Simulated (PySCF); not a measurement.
## Electronic structure of C5H11N2PSi in real space

```xyz
20

C    -1.8353    1.4757   -0.0395
C    -1.6253   -0.0147   -0.2733
C    -0.2712   -0.4821    0.2473
C    -0.1265   -0.2261    1.6389
N     0.0443    0.0125    2.7478
C     0.1128   -1.9293   -0.1090
N     1.4030   -1.6382   -0.7028
Si    1.3171    0.0748   -0.7399
P     3.0644    1.0260    0.2716
H    -2.7993    1.7911   -0.4317
H    -1.8052    1.7009    1.0245
H    -1.0542    2.0524   -0.5327
H    -2.4206   -0.5777    0.2259
H    -1.6802   -0.2333   -1.3425
H    -0.5965   -2.3671   -0.8197
H     0.2003   -2.5939    0.7565
H     1.9380   -2.3606   -1.1544
H     0.9233    0.7291   -2.0024
H     2.4050    1.2807    1.4603
H     2.8012    2.2902   -0.2279
```

Geometry: GFN2-xTB.

All numbers below come from PBE0/pcSseg-1, SCF density, gas phase, non-relativistic in PySCF 2.14.0.

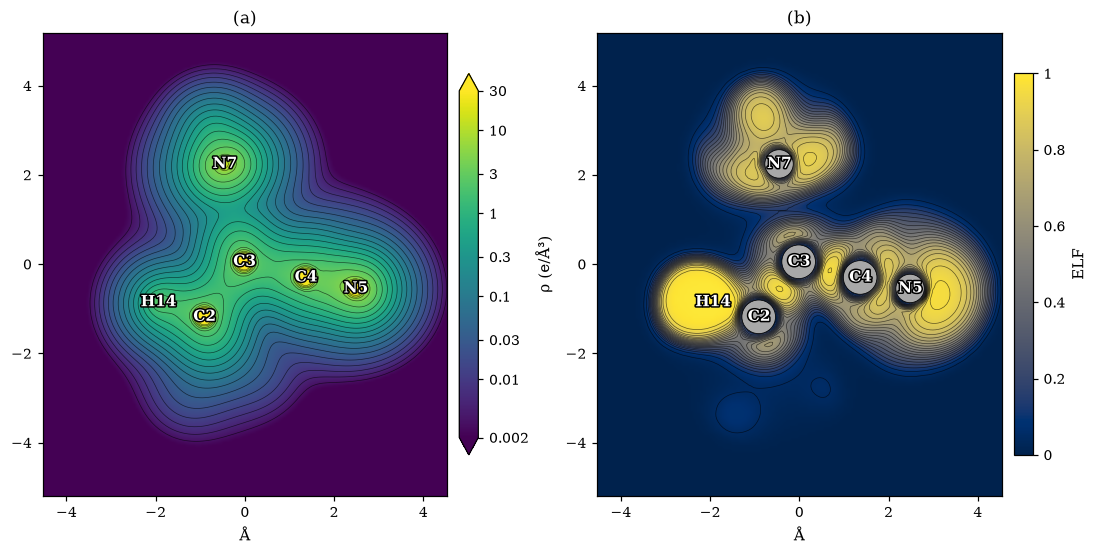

Figure 1. (a) total electron density; (b) ELF on the plane of atoms C3, C2 and H14. Grey discs cover the atomic cores in the ELF map.

Q: Describe what can be read from this map.

A:
- Atoms in the plane: C, N and H.
- C–N (1.15 Å): ρ is about 3.5 e/Å³ halfway; the ELF peaks at about 0.85 between the atoms; a multiple bond.
- C–C (1.42 Å): ρ is about 1.9 e/Å³ halfway; the ELF peaks at about 0.95 between the atoms, as expected for localised, covalent bonding.
- C–C (1.52 Å): the density is about 1.6 e/Å³ at the midpoint; the ELF peaks at about 0.95 between the atoms (a shared electron pair).
- The ELF also peaks beside N5 and N7, away from the bonds: lone-pair regions.

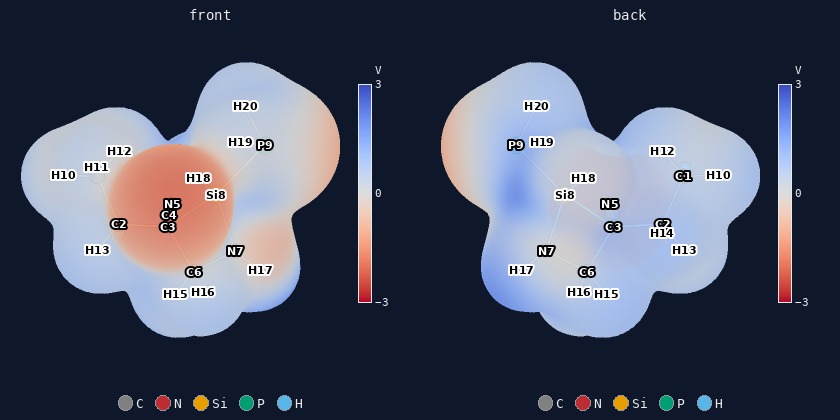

Figure 2. The molecular electrostatic potential painted on the density surface at 0.002 e/bohr³, seen from the front and from behind; red is negative and blue positive.

Q: Where is the surface potential most negative and most positive?

A: The most negative region (about −2.0 V, or −46 kcal/mol for a unit charge) lies over N5, the most positive (about +1.8 V, or +42 kcal/mol for a unit charge) over Si8 and H17. N5 is a likely acceptor of a hydrogen bond.

Q: What dipole moment does the calculation give?

A: Its dipole moment is 4.28 D.

Cost: the PBE0/pcSseg-1 NMR shielding run behind this (20 atoms in its input) needed 2 min on one thread of Intel Xeon at 2.7 GHz, with a peak memory of 1.1 GiB. The host was shared with other jobs, which can slow a run.
